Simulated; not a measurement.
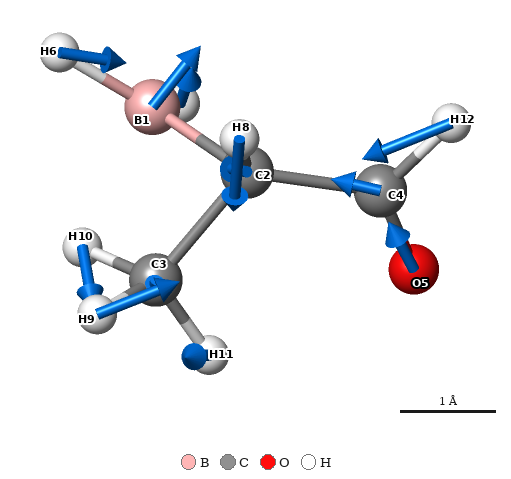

A relaxation of C3H7BO. The starting structure is drawn; blue arrows show the displacements, 30 times their true length. The two geometries are superimposed by the best rigid fit.

The picture is a ball-and-stick view, seen face on.

The start comes from PBE-D4/def2-SVP.

All numbers below come from RKS PBE0-D4/def2-TZVP. (force threshold 0.005 eV/Å; at most 150 steps)

**What happened in the run?**

The largest move after the best rigid fit is that of an H atom, 0.037 Å. Largest moves by element: H 0.037 Å, B 0.028 Å, O 0.022 Å, C 0.020 Å. Among the contacts that change: B–H 1.658 → 1.702 Å, C–H 1.155 → 1.132 Å, C–H 1.131 → 1.110 Å, B–H 1.214 → 1.193 Å. After 10 geometry steps the energy has fallen by 1.34 kcal/mol. Largest force component: 0.87 eV/Å at the start, 0.0026 eV/Å at the end.

Time and hardware: the PBE0-D4/def2-TZVP relaxation behind this (12 atoms in its input) took 34 s (wall time) on 4 threads of Arm Neoverse V1. The host was shared with other jobs. The program was a development build.
